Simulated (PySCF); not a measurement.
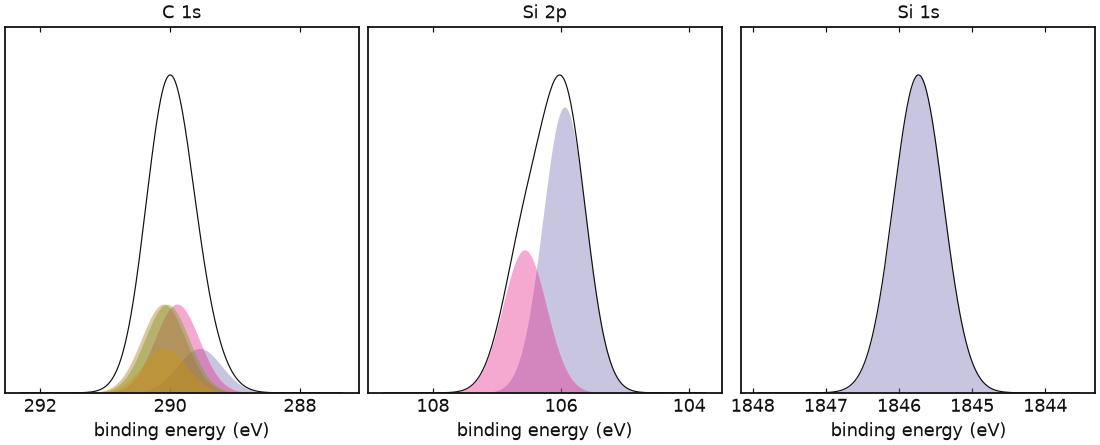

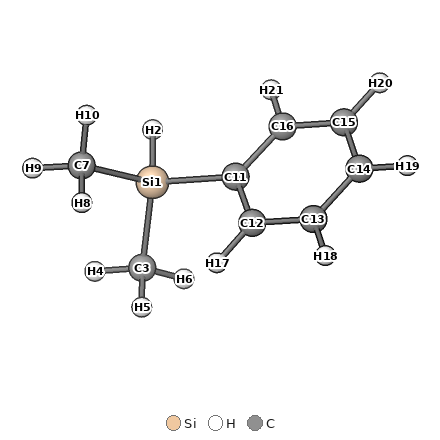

Simulated XPS of C₈H₁₂Si (SiHMe2Ph), SMILES [H][Si](C)(C)c1ccccc1. Vertical core-electron binding energies by ΔSCF (SCAN, pcX-2 on the ionised atom, pcseg-1 elsewhere, spin-free X2C; PySCF, at a PBE0-D3(BJ)/def2-SVP geometry (no frequency check)), gas phase, against the vacuum level. One atom of each kind was ionised; within a panel, areas follow the number of like atoms and 2j + 1 (2p levels are split by first-order spin-orbit coupling, an approximation), each panel is scaled alone, Gaussians of 0.8 eV full width. Only the regions named are shown. Lines closer than the width merge in the curve. The order of lines from different atoms under 0.3 eV apart is within the error of the method.

Assign the components.

| level | atoms | binding energy (eV) |
| --- | --- | --- |
| C 1s | C13, C15 | 290.1 |
| C 1s | C14 | 290.1 |
| C 1s | C12, C16 | 290.0 |
| C 1s | C3, C7 | 289.9 |
| C 1s | C11 | 289.5 |
| Si 2p1/2 | Si1 | 106.6 |
| Si 2p3/2 | Si1 | 105.9 |
| Si 1s | Si1 | 1845.7 |

How large is the chemical shift across the C 1s region?

0.6 eV, from C11 at 289.5 eV to C13, C15 at 290.1 eV.

Note: one conformer of a flexible molecule.

Time and hardware: the PySCF run behind this (21 atoms in its input) took 98 s on 2 threads of Intel Xeon Platinum 8259CL, with a peak memory of 1.1 GiB. The host was shared with other jobs, which can slow a run.
